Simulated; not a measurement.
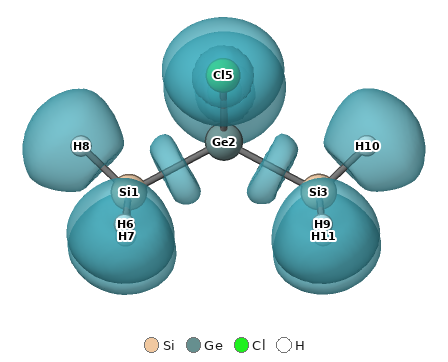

Figure. Cl2GeH6Si2 (SMILES [SiH3][Ge]([SiH3])([Cl])[Cl]). Isosurface of the ELF at 0.75 (cyan), seen across its widest extent. Core shells and regions of very low density are left out.

Geometry: PBE0-D4/def2-TZVP.

Method: RKS PBE0-D4/def2-TZVPP.

Input

```
crystal:
  periodic: [false, false, false]
  atoms:
    - {symbol: Si, position_ang: [-2.102296, 0.356433, 0.189551]}
    - {symbol: Ge, position_ang: [0.157350, 0.358836, -0.579431]}
    - {symbol: Si, position_ang: [1.931962, -0.805240, 0.512820]}
    - {symbol: Cl, position_ang: [0.110657, -0.373112, -2.621787]}
    - {symbol: Cl, position_ang: [0.764563, 2.439586, -0.685588]}
    - {symbol: H, position_ang: [-2.138512, 0.928557, 1.559140]}
    - {symbol: H, position_ang: [-2.596826, -1.043366, 0.210037]}
    - {symbol: H, position_ang: [-2.901573, 1.182636, -0.746550]}
    - {symbol: H, position_ang: [2.060976, -0.284400, 1.897195]}
    - {symbol: H, position_ang: [3.175367, -0.564008, -0.257562]}
    - {symbol: H, position_ang: [1.603731, -2.252923, 0.542776]}
basis:
  gaussian: {orbitals: def2-TZVPP}
hamiltonian: {xc: pbe0, dispersion: d4}
output: {orbitals: {seedname: orbitals}}
```

Command:

```sh
dft run in.yaml --threads 4 --pin off --events-out ev --progress --plain --max-ram 11315MiB
```

Where are the electrons localised?

Answer. The ELF exceeds this value in two regions between bonded Ge–Si atoms (shared pairs), six regions around hydrogen nuclei and two regions wrapped around Cl (the valence shell of each).

Values along some short contacts:
Ge–Cl (2.17 Å): the ELF peaks at about 0.85 in the valence shell of Cl, 0.9 Å from its nucleus, and is about 0.65 at the midpoint. Si–Ge (2.39 Å): the ELF peaks at about 0.95 between the atoms; a shared electron pair.

Time and hardware: the PBE0-D4/def2-TZVPP single point behind this (11 atoms in its input) took 7.5 s of wall time on 4 threads of Arm Neoverse V2. The host was shared, so the time is rough. The program was a development build.
